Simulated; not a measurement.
# MoTeS: zone-centre modes as displacements

A single layer of MoTeS with a hexagonal cell, 3.4 Å from its lowest to its highest nuclei; a = 3.314 Å in the plane. The arrows show how the atoms move in three of the vibrations at the zone centre; half a period later all arrows turn round. Modes computed with PBEsol by linear response (a plane-wave cutoff of 420 eV and 9 × 9 × 1 k-points).

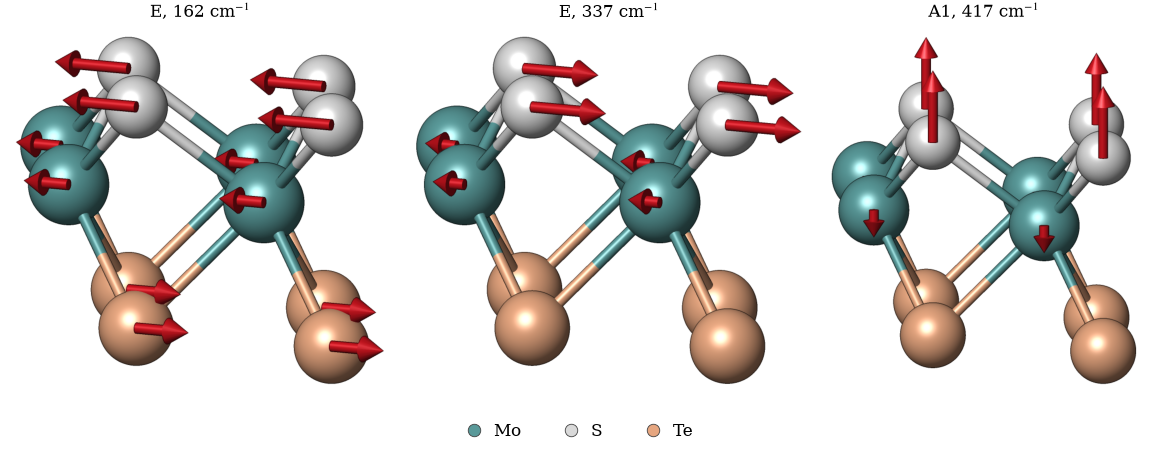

- The E mode at 162 cm⁻¹ is twofold, so the motion can also point elsewhere; in it Te has 49 % of the kinetic energy.
- The E mode at 337 cm⁻¹ is twofold, so the motion can also point elsewhere; in it S has 63 % of the kinetic energy.
- The A1 mode at 417 cm⁻¹: S has 69 % of the kinetic energy.

Measured cost: 19 s on 4 threads of Intel Xeon 6975P-C (Granite Rapids), shared host (DFPT phonons, PBEsol, TeMoS, 3 atoms, k-mesh 9×9×1, cutoff 420 eV).
